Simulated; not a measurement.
**Molecular dynamics of BNH$_{5}$O$_{2}$F (part 1 of 3)**

System: BNH$_{5}$O$_{2}$F.
Method: RKS BLYP-D4/cc-pVDZ.

It belongs to a series of runs on one base structure; here: dynamics from the highest image of the converged band. Figures and captions count atoms from 1; the log counts them from 0 in places.

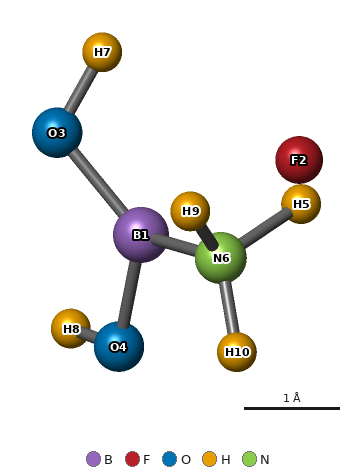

Fig. 1: The input geometry (ball-and-stick view, seen at a tilt; atoms are numbered from 1 in the order of the input).

**Summary**

- outcome: finished
- mean temperature over the second half: 308 K
- trajectory: 200 steps, 100 fs
- ensemble: nve
- temperature in the input: 100.0 K
- time step: 0.5 fs
- potential energy (last step): −9061.0878 eV
- mean-field energy (last step): −9060.8057 eV
- largest force (length of the vector) (last step): 0.831 eV/Å
- hardware: 2 threads of Intel Xeon (Granite Rapids), 16 GiB of memory available, shared host
- wall time: 2.4 min (CPU time 4.6 min)
- peak memory: 0.14 GiB

**Notes**

So short a trajectory is not equilibrated.

**Input**
```yaml
crystal:
  periodic: [false, false, false]
  atoms:
    - { symbol: B, position_ang: [-0.331176, 0.249493, -0.157274] }
    - { symbol: F, position_ang: [0.889887, -0.759869, -1.249551] }
    - { symbol: O, position_ang: [0.033287, 1.5642, -0.445479] }
    - { symbol: O, position_ang: [-1.628278, -0.190573, -0.349559] }
    - { symbol: H, position_ang: [0.974381, -0.997137, -0.062137] }
    - { symbol: "N", position_ang: [0.398221, -0.562617, 0.960086] }
    - { symbol: H, position_ang: [0.969562, 1.611728, -0.717432] }
    - { symbol: H, position_ang: [-2.047412, 0.321683, -1.067923] }
    - { symbol: H, position_ang: [0.948753, -0.012171, 1.629063] }
    - { symbol: H, position_ang: [-0.207023, -1.224938, 1.460405] }
basis:
  gaussian: { orbitals: cc-pVDZ }
hamiltonian:
  xc: blyp
  dispersion: d4
md:
  timestep: 0.5
  n_steps: 200
  ensemble: nve
  temperature: 100.0
  initial_velocities: maxwell_boltzmann
  seed: 9424
```

Run as:
```bash
dft run input.yaml --threads 2 --pin off --max-ram 3072MiB --backend cpu --events-out ev --progress --plain --runs-dir out
```

**The program's output**
```
Engine: dft, x86_64-unknown-linux-gnu
Functional definition: BLYP
  parameter beta = 0.0042
  parameter a = 0.04918
  parameter b = 0.132
  parameter c = 0.2533
  parameter d = 0.349
  exchange = b88_x(beta = beta)
  correlation = lyp_c(a = a, b = b, c = c, d = d)
1048 factors; their error is unknown
mean field evaluation 1: about -9046.8864 eV, gradient 8.9e1 eV
mean field evaluation 2: about -9017.7073 eV, gradient 1.5e2 eV
mean field evaluation 4: about -9060.4967 eV, gradient 9.7e0 eV
mean field evaluation 8: about -9060.6463 eV, gradient 1.7e-1 eV
mean field evaluation 16: about -9060.5871 eV, gradient 1.5e-4 eV
mean field -9060.58708823 eV, -332.9704340060 hartree, gradient 6.9e-5 eV, S^2 0.000000; 0 other end points of the search recorded, 0 dependent functions left out
the calculation of the forces begins
reference -9060.58738051 eV, -332.9704447472 hartree; 21, 21 occupied and 74, 74 virtual orbitals, 1048 factors
md step     0: t =     0.00 fs  T =   100.0 K  F+E_penalty+E_count = -9060.92441213 eV  E_kin = 0.103408 eV  conserved = -9060.82100413 eV  (28 SCF iters)
these checks for a lower state are left out or cut short: starts, cluster_reference, orbital_swaps, neighbouring_geometries, increment
1048 factors; their error is unknown
mean field -9060.58536749 eV, -332.9703707699 hartree, gradient 1.5e-5 eV, S^2 0.000000; 0 other end points of the search recorded, 0 dependent functions left out
the calculation of the forces begins
reference -9060.58566027 eV, -332.9703815292 hartree; 21, 21 occupied and 74, 74 virtual orbitals, 1048 factors
md step     1: t =     0.50 fs  T =    98.5 K  F+E_penalty+E_count = -9060.92284391 eV  E_kin = 0.101874 eV  conserved = -9060.82096971 eV  (32 SCF iters)
[... from here on the SCF iterations and repeated set-up lines of each step are left out, up to the last step ...]
md step     2: t =     1.00 fs  T =    94.6 K  F+E_penalty+E_count = -9060.91868297 eV  E_kin = 0.097797 eV  conserved = -9060.82088624 eV  (32 SCF iters)
md step     3: t =     1.50 fs  T =    89.4 K  F+E_penalty+E_count = -9060.91323199 eV  E_kin = 0.092443 eV  conserved = -9060.82078901 eV  (32 SCF iters)
md step     4: t =     2.00 fs  T =    84.4 K  F+E_penalty+E_count = -9060.90802082 eV  E_kin = 0.087307 eV  conserved = -9060.82071428 eV  (32 SCF iters)
md step     5: t =     2.50 fs  T =    80.8 K  F+E_penalty+E_count = -9060.90423411 eV  E_kin = 0.083547 eV  conserved = -9060.82068688 eV  (32 SCF iters)
md step     6: t =     3.00 fs  T =    78.9 K  F+E_penalty+E_count = -9060.90231575 eV  E_kin = 0.081603 eV  conserved = -9060.82071284 eV  (32 SCF iters)
md step     7: t =     3.50 fs  T =    78.4 K  F+E_penalty+E_count = -9060.90186904 eV  E_kin = 0.081090 eV  conserved = -9060.82077919 eV  (32 SCF iters)
md step     8: t =     4.00 fs  T =    78.3 K  F+E_penalty+E_count = -9060.90187400 eV  E_kin = 0.081019 eV  conserved = -9060.82085544 eV  (32 SCF iters)
md step     9: t =     4.50 fs  T =    77.6 K  F+E_penalty+E_count = -9060.90116643 eV  E_kin = 0.080262 eV  conserved = -9060.82090481 eV  (32 SCF iters)
md step    10: t =     5.00 fs  T =    75.5 K  F+E_penalty+E_count = -9060.89901481 eV  E_kin = 0.078117 eV  conserved = -9060.82089813 eV  (31 SCF iters)
md step    11: t =     5.50 fs  T =    72.3 K  F+E_penalty+E_count = -9060.89556533 eV  E_kin = 0.074736 eV  conserved = -9060.82082977 eV  (32 SCF iters)
md step    12: t =     6.00 fs  T =    68.8 K  F+E_penalty+E_count = -9060.89191706 eV  E_kin = 0.071192 eV  conserved = -9060.82072507 eV  (32 SCF iters)
md step    13: t =     6.50 fs  T =    66.8 K  F+E_penalty+E_count = -9060.88972061 eV  E_kin = 0.069089 eV  conserved = -9060.82063169 eV  (32 SCF iters)
md step    14: t =     7.00 fs  T =    67.5 K  F+E_penalty+E_count = -9060.89044204 eV  E_kin = 0.069847 eV  conserved = -9060.82059547 eV  (31 SCF iters)
md step    15: t =     7.50 fs  T =    71.6 K  F+E_penalty+E_count = -9060.89466265 eV  E_kin = 0.074029 eV  conserved = -9060.82063404 eV  (32 SCF iters)
md step    16: t =     8.00 fs  T =    78.4 K  F+E_penalty+E_count = -9060.90180826 eV  E_kin = 0.081081 eV  conserved = -9060.82072720 eV  (31 SCF iters)
md step    17: t =     8.50 fs  T =    86.7 K  F+E_penalty+E_count = -9060.91045485 eV  E_kin = 0.089625 eV  conserved = -9060.82082990 eV  (30 SCF iters)
md step    18: t =     9.00 fs  T =    94.9 K  F+E_penalty+E_count = -9060.91901603 eV  E_kin = 0.098118 eV  conserved = -9060.82089804 eV  (31 SCF iters)
md step    19: t =     9.50 fs  T =   102.0 K  F+E_penalty+E_count = -9060.92642572 eV  E_kin = 0.105516 eV  conserved = -9060.82090937 eV  (31 SCF iters)
md step    20: t =    10.00 fs  T =   107.9 K  F+E_penalty+E_count = -9060.93249433 eV  E_kin = 0.111625 eV  conserved = -9060.82086953 eV  (31 SCF iters)
md step    21: t =    10.50 fs  T =   113.2 K  F+E_penalty+E_count = -9060.93783484 eV  E_kin = 0.117031 eV  conserved = -9060.82080410 eV  (32 SCF iters)
md step    22: t =    11.00 fs  T =   118.7 K  F+E_penalty+E_count = -9060.94346499 eV  E_kin = 0.122719 eV  conserved = -9060.82074643 eV  (32 SCF iters)
md step    23: t =    11.50 fs  T =   125.3 K  F+E_penalty+E_count = -9060.95028736 eV  E_kin = 0.129563 eV  conserved = -9060.82072411 eV  (30 SCF iters, 3 dispersion substeps)
md step    24: t =    12.00 fs  T =   133.4 K  F+E_penalty+E_count = -9060.95865557 eV  E_kin = 0.137906 eV  conserved = -9060.82074972 eV  (30 SCF iters, 3 dispersion substeps)
md step    25: t =    12.50 fs  T =   142.5 K  F+E_penalty+E_count = -9060.96817373 eV  E_kin = 0.147356 eV  conserved = -9060.82081733 eV  (31 SCF iters, 3 dispersion substeps)
md step    26: t =    13.00 fs  T =   151.7 K  F+E_penalty+E_count = -9060.97779434 eV  E_kin = 0.156891 eV  conserved = -9060.82090314 eV  (31 SCF iters, 3 dispersion substeps)
md step    27: t =    13.50 fs  T =   159.8 K  F+E_penalty+E_count = -9060.98619306 eV  E_kin = 0.165220 eV  conserved = -9060.82097339 eV  (30 SCF iters, 3 dispersion substeps)
md step    28: t =    14.00 fs  T =   165.7 K  F+E_penalty+E_count = -9060.99229806 eV  E_kin = 0.171301 eV  conserved = -9060.82099717 eV  (30 SCF iters, 3 dispersion substeps)
md step    29: t =    14.50 fs  T =   169.0 K  F+E_penalty+E_count = -9060.99576816 eV  E_kin = 0.174807 eV  conserved = -9060.82096084 eV  (30 SCF iters, 3 dispersion substeps)
md step    30: t =    15.00 fs  T =   170.5 K  F+E_penalty+E_count = -9060.99719280 eV  E_kin = 0.176315 eV  conserved = -9060.82087797 eV  (30 SCF iters, 3 dispersion substeps)
md step    31: t =    15.50 fs  T =   171.3 K  F+E_penalty+E_count = -9060.99787572 eV  E_kin = 0.177091 eV  conserved = -9060.82078492 eV  (31 SCF iters, 3 dispersion substeps)
md step    32: t =    16.00 fs  T =   172.7 K  F+E_penalty+E_count = -9060.99927384 eV  E_kin = 0.178552 eV  conserved = -9060.82072213 eV  (30 SCF iters, 3 dispersion substeps)
md step    33: t =    16.50 fs  T =   175.7 K  F+E_penalty+E_count = -9061.00237272 eV  E_kin = 0.181660 eV  conserved = -9060.82071302 eV  (31 SCF iters, 3 dispersion substeps)
md step    34: t =    17.00 fs  T =   180.4 K  F+E_penalty+E_count = -9061.00732799 eV  E_kin = 0.186576 eV  conserved = -9060.82075223 eV  (31 SCF iters, 3 dispersion substeps)
md step    35: t =    17.50 fs  T =   186.4 K  F+E_penalty+E_count = -9061.01354285 eV  E_kin = 0.192731 eV  conserved = -9060.82081215 eV  (31 SCF iters, 3 dispersion substeps)
md step    36: t =    18.00 fs  T =   192.7 K  F+E_penalty+E_count = -9061.02008958 eV  E_kin = 0.199229 eV  conserved = -9060.82086015 eV  (31 SCF iters, 3 dispersion substeps)
md step    37: t =    18.50 fs  T =   198.6 K  F+E_penalty+E_count = -9061.02621820 eV  E_kin = 0.205344 eV  conserved = -9060.82087420 eV  (29 SCF iters, 3 dispersion substeps)
md step    38: t =    19.00 fs  T =   203.9 K  F+E_penalty+E_count = -9061.03170617 eV  E_kin = 0.210856 eV  conserved = -9060.82085001 eV  (31 SCF iters, 3 dispersion substeps)
md step    39: t =    19.50 fs  T =   209.0 K  F+E_penalty+E_count = -9061.03693015 eV  E_kin = 0.216130 eV  conserved = -9060.82079991 eV  (31 SCF iters, 3 dispersion substeps)
md step    40: t =    20.00 fs  T =   214.6 K  F+E_penalty+E_count = -9061.04267723 eV  E_kin = 0.221932 eV  conserved = -9060.82074548 eV  (32 SCF iters, 3 dispersion substeps)
md step    41: t =    20.50 fs  T =   221.5 K  F+E_penalty+E_count = -9061.04980529 eV  E_kin = 0.229096 eV  conserved = -9060.82070899 eV  (32 SCF iters, 3 dispersion substeps)
md step    42: t =    21.00 fs  T =   230.3 K  F+E_penalty+E_count = -9061.05889090 eV  E_kin = 0.238185 eV  conserved = -9060.82070574 eV  (31 SCF iters, 3 dispersion substeps)
md step    43: t =    21.50 fs  T =   241.0 K  F+E_penalty+E_count = -9061.06998942 eV  E_kin = 0.249251 eV  conserved = -9060.82073817 eV  (30 SCF iters, 3 dispersion substeps)
md step    44: t =    22.00 fs  T =   253.2 K  F+E_penalty+E_count = -9061.08259422 eV  E_kin = 0.261799 eV  conserved = -9060.82079526 eV  (32 SCF iters, 3 dispersion substeps)
md step    45: t =    22.50 fs  T =   265.9 K  F+E_penalty+E_count = -9061.09581351 eV  E_kin = 0.274958 eV  conserved = -9060.82085531 eV  (32 SCF iters, 3 dispersion substeps)
md step    46: t =    23.00 fs  T =   278.3 K  F+E_penalty+E_count = -9061.10870840 eV  E_kin = 0.287813 eV  conserved = -9060.82089533 eV  (32 SCF iters, 3 dispersion substeps)
md step    47: t =    23.50 fs  T =   289.9 K  F+E_penalty+E_count = -9061.12064861 eV  E_kin = 0.299746 eV  conserved = -9060.82090236 eV  (32 SCF iters, 3 dispersion substeps)
md step    48: t =    24.00 fs  T =   300.4 K  F+E_penalty+E_count = -9061.13150895 eV  E_kin = 0.310627 eV  conserved = -9060.82088159 eV  (32 SCF iters, 3 dispersion substeps)
md step    49: t =    24.50 fs  T =   310.2 K  F+E_penalty+E_count = -9061.14158936 eV  E_kin = 0.320736 eV  conserved = -9060.82085371 eV  (32 SCF iters, 3 dispersion substeps)
md step    50: t =    25.00 fs  T =   319.6 K  F+E_penalty+E_count = -9061.15130296 eV  E_kin = 0.330461 eV  conserved = -9060.82084165 eV  (31 SCF iters, 3 dispersion substeps)
md step    51: t =    25.50 fs  T =   328.8 K  F+E_penalty+E_count = -9061.16083330 eV  E_kin = 0.339978 eV  conserved = -9060.82085492 eV  (31 SCF iters, 3 dispersion substeps)
md step    52: t =    26.00 fs  T =   337.6 K  F+E_penalty+E_count = -9061.16998620 eV  E_kin = 0.349100 eV  conserved = -9060.82088572 eV  (32 SCF iters, 3 dispersion substeps)
md step    53: t =    26.50 fs  T =   345.6 K  F+E_penalty+E_count = -9061.17830564 eV  E_kin = 0.357390 eV  conserved = -9060.82091604 eV  (32 SCF iters, 3 dispersion substeps)
md step    54: t =    27.00 fs  T =   352.4 K  F+E_penalty+E_count = -9061.18534343 eV  E_kin = 0.364413 eV  conserved = -9060.82093027 eV  (31 SCF iters, 3 dispersion substeps)
md step    55: t =    27.50 fs  T =   357.8 K  F+E_penalty+E_count = -9061.19089809 eV  E_kin = 0.369976 eV  conserved = -9060.82092252 eV  (31 SCF iters, 3 dispersion substeps)
md step    56: t =    28.00 fs  T =   361.9 K  F+E_penalty+E_count = -9061.19510968 eV  E_kin = 0.374213 eV  conserved = -9060.82089671 eV  (28 SCF iters, 3 dispersion substeps)
md step    57: t =    28.50 fs  T =   365.1 K  F+E_penalty+E_count = -9061.19840220 eV  E_kin = 0.377540 eV  conserved = -9060.82086240 eV  (32 SCF iters, 3 dispersion substeps)
md step    58: t =    29.00 fs  T =   368.0 K  F+E_penalty+E_count = -9061.20132829 eV  E_kin = 0.380497 eV  conserved = -9060.82083155 eV  (32 SCF iters, 3 dispersion substeps)
md step    59: t =    29.50 fs  T =   370.9 K  F+E_penalty+E_count = -9061.20437787 eV  E_kin = 0.383563 eV  conserved = -9060.82081449 eV  (32 SCF iters, 3 dispersion substeps)
md step    60: t =    30.00 fs  T =   374.2 K  F+E_penalty+E_count = -9061.20781324 eV  E_kin = 0.386997 eV  conserved = -9060.82081631 eV  (32 SCF iters, 3 dispersion substeps)
md step    61: t =    30.50 fs  T =   377.9 K  F+E_penalty+E_count = -9061.21158817 eV  E_kin = 0.390753 eV  conserved = -9060.82083472 eV  (32 SCF iters, 3 dispersion substeps)
md step    62: t =    31.00 fs  T =   381.5 K  F+E_penalty+E_count = -9061.21539209 eV  E_kin = 0.394533 eV  conserved = -9060.82085868 eV  (32 SCF iters, 3 dispersion substeps)
md step    63: t =    31.50 fs  T =   384.8 K  F+E_penalty+E_count = -9061.21882579 eV  E_kin = 0.397953 eV  conserved = -9060.82087247 eV  (32 SCF iters, 3 dispersion substeps)
md step    64: t =    32.00 fs  T =   387.6 K  F+E_penalty+E_count = -9061.22164619 eV  E_kin = 0.400783 eV  conserved = -9060.82086345 eV  (32 SCF iters, 3 dispersion substeps)
md step    65: t =    32.50 fs  T =   389.8 K  F+E_penalty+E_count = -9061.22395876 eV  E_kin = 0.403127 eV  conserved = -9060.82083135 eV  (31 SCF iters, 3 dispersion substeps)
md step    66: t =    33.00 fs  T =   392.1 K  F+E_penalty+E_count = -9061.22622334 eV  E_kin = 0.405432 eV  conserved = -9060.82079116 eV  (31 SCF iters, 3 dispersion substeps)
md step    67: t =    33.50 fs  T =   394.8 K  F+E_penalty+E_count = -9061.22902579 eV  E_kin = 0.408259 eV  conserved = -9060.82076680 eV  (31 SCF iters, 3 dispersion substeps)
md step    68: t =    34.00 fs  T =   398.4 K  F+E_penalty+E_count = -9061.23272109 eV  E_kin = 0.411946 eV  conserved = -9060.82077559 eV  (32 SCF iters, 3 dispersion substeps)
md step    69: t =    34.50 fs  T =   402.6 K  F+E_penalty+E_count = -9061.23717763 eV  E_kin = 0.416363 eV  conserved = -9060.82081504 eV  (32 SCF iters, 3 dispersion substeps)
md step    70: t =    35.00 fs  T =   407.1 K  F+E_penalty+E_count = -9061.24181339 eV  E_kin = 0.420949 eV  conserved = -9060.82086395 eV  (32 SCF iters, 3 dispersion substeps)
md step    71: t =    35.50 fs  T =   411.0 K  F+E_penalty+E_count = -9061.24591160 eV  E_kin = 0.425015 eV  conserved = -9060.82089675 eV  (32 SCF iters, 3 dispersion substeps)
md step    72: t =    36.00 fs  T =   414.0 K  F+E_penalty+E_count = -9061.24900356 eV  E_kin = 0.428104 eV  conserved = -9060.82089952 eV  (31 SCF iters, 3 dispersion substeps)
md step    73: t =    36.50 fs  T =   416.0 K  F+E_penalty+E_count = -9061.25107923 eV  E_kin = 0.430203 eV  conserved = -9060.82087621 eV  (32 SCF iters, 3 dispersion substeps)
md step    74: t =    37.00 fs  T =   417.5 K  F+E_penalty+E_count = -9061.25253180 eV  E_kin = 0.431689 eV  conserved = -9060.82084254 eV  (28 SCF iters, 3 dispersion substeps)
md step    75: t =    37.50 fs  T =   418.8 K  F+E_penalty+E_count = -9061.25391925 eV  E_kin = 0.433104 eV  conserved = -9060.82081530 eV  (32 SCF iters, 3 dispersion substeps)
md step    76: t =    38.00 fs  T =   420.6 K  F+E_penalty+E_count = -9061.25569664 eV  E_kin = 0.434890 eV  conserved = -9060.82080625 eV  (32 SCF iters, 3 dispersion substeps)
md step    77: t =    38.50 fs  T =   422.8 K  F+E_penalty+E_count = -9061.25802742 eV  E_kin = 0.437208 eV  conserved = -9060.82081920 eV  (31 SCF iters, 3 dispersion substeps)
md step    78: t =    39.00 fs  T =   425.4 K  F+E_penalty+E_count = -9061.26071567 eV  E_kin = 0.439864 eV  conserved = -9060.82085130 eV  (31 SCF iters, 3 dispersion substeps)
md step    79: t =    39.50 fs  T =   427.8 K  F+E_penalty+E_count = -9061.26325275 eV  E_kin = 0.442359 eV  conserved = -9060.82089331 eV  (31 SCF iters, 3 dispersion substeps)
md step    80: t =    40.00 fs  T =   429.4 K  F+E_penalty+E_count = -9061.26496963 eV  E_kin = 0.444039 eV  conserved = -9060.82093043 eV  (31 SCF iters, 3 dispersion substeps)
md step    81: t =    40.50 fs  T =   429.7 K  F+E_penalty+E_count = -9061.26527571 eV  E_kin = 0.444330 eV  conserved = -9060.82094555 eV  (31 SCF iters, 3 dispersion substeps)
md step    82: t =    41.00 fs  T =   428.4 K  F+E_penalty+E_count = -9061.26392844 eV  E_kin = 0.443002 eV  conserved = -9060.82092601 eV  (31 SCF iters, 3 dispersion substeps)
md step    83: t =    41.50 fs  T =   425.8 K  F+E_penalty+E_count = -9061.26122394 eV  E_kin = 0.440351 eV  conserved = -9060.82087296 eV  (30 SCF iters, 3 dispersion substeps)
md step    84: t =    42.00 fs  T =   422.8 K  F+E_penalty+E_count = -9061.25797327 eV  E_kin = 0.437168 eV  conserved = -9060.82080519 eV  (30 SCF iters, 3 dispersion substeps)
md step    85: t =    42.50 fs  T =   420.1 K  F+E_penalty+E_count = -9061.25520368 eV  E_kin = 0.434449 eV  conserved = -9060.82075431 eV  (29 SCF iters, 3 dispersion substeps)
md step    86: t =    43.00 fs  T =   418.7 K  F+E_penalty+E_count = -9061.25368112 eV  E_kin = 0.432934 eV  conserved = -9060.82074691 eV  (29 SCF iters, 3 dispersion substeps)
md step    87: t =    43.50 fs  T =   418.5 K  F+E_penalty+E_count = -9061.25351652 eV  E_kin = 0.432730 eV  conserved = -9060.82078641 eV  (30 SCF iters, 3 dispersion substeps)
md step    88: t =    44.00 fs  T =   419.0 K  F+E_penalty+E_count = -9061.25411989 eV  E_kin = 0.433271 eV  conserved = -9060.82084911 eV  (30 SCF iters, 3 dispersion substeps)
md step    89: t =    44.50 fs  T =   419.4 K  F+E_penalty+E_count = -9061.25455994 eV  E_kin = 0.433662 eV  conserved = -9060.82089842 eV  (30 SCF iters, 3 dispersion substeps)
md step    90: t =    45.00 fs  T =   418.9 K  F+E_penalty+E_count = -9061.25411475 eV  E_kin = 0.433207 eV  conserved = -9060.82090763 eV  (29 SCF iters, 3 dispersion substeps)
md step    91: t =    45.50 fs  T =   417.6 K  F+E_penalty+E_count = -9061.25267728 eV  E_kin = 0.431803 eV  conserved = -9060.82087409 eV  (30 SCF iters, 3 dispersion substeps)
md step    92: t =    46.00 fs  T =   415.8 K  F+E_penalty+E_count = -9061.25079917 eV  E_kin = 0.429982 eV  conserved = -9060.82081719 eV  (31 SCF iters, 3 dispersion substeps)
md step    93: t =    46.50 fs  T =   414.5 K  F+E_penalty+E_count = -9061.24939631 eV  E_kin = 0.428631 eV  conserved = -9060.82076492 eV  (28 SCF iters, 3 dispersion substeps)
md step    94: t =    47.00 fs  T =   414.4 K  F+E_penalty+E_count = -9061.24931345 eV  E_kin = 0.428574 eV  conserved = -9060.82073990 eV  (30 SCF iters, 3 dispersion substeps)
md step    95: t =    47.50 fs  T =   416.0 K  F+E_penalty+E_count = -9061.25096299 eV  E_kin = 0.430211 eV  conserved = -9060.82075212 eV  (31 SCF iters, 3 dispersion substeps)
md step    96: t =    48.00 fs  T =   419.1 K  F+E_penalty+E_count = -9061.25415854 eV  E_kin = 0.433360 eV  conserved = -9060.82079829 eV  (30 SCF iters, 3 dispersion substeps)
md step    97: t =    48.50 fs  T =   422.9 K  F+E_penalty+E_count = -9061.25816011 eV  E_kin = 0.437295 eV  conserved = -9060.82086500 eV  (31 SCF iters, 3 dispersion substeps)
md step    98: t =    49.00 fs  T =   426.4 K  F+E_penalty+E_count = -9061.26188956 eV  E_kin = 0.440958 eV  conserved = -9060.82093173 eV  (31 SCF iters, 3 dispersion substeps)
md step    99: t =    49.50 fs  T =   428.7 K  F+E_penalty+E_count = -9061.26426077 eV  E_kin = 0.443285 eV  conserved = -9060.82097556 eV  (30 SCF iters, 3 dispersion substeps)
md step   100: t =    50.00 fs  T =   429.0 K  F+E_penalty+E_count = -9061.26454686 eV  E_kin = 0.443569 eV  conserved = -9060.82097796 eV  (30 SCF iters, 3 dispersion substeps)
```
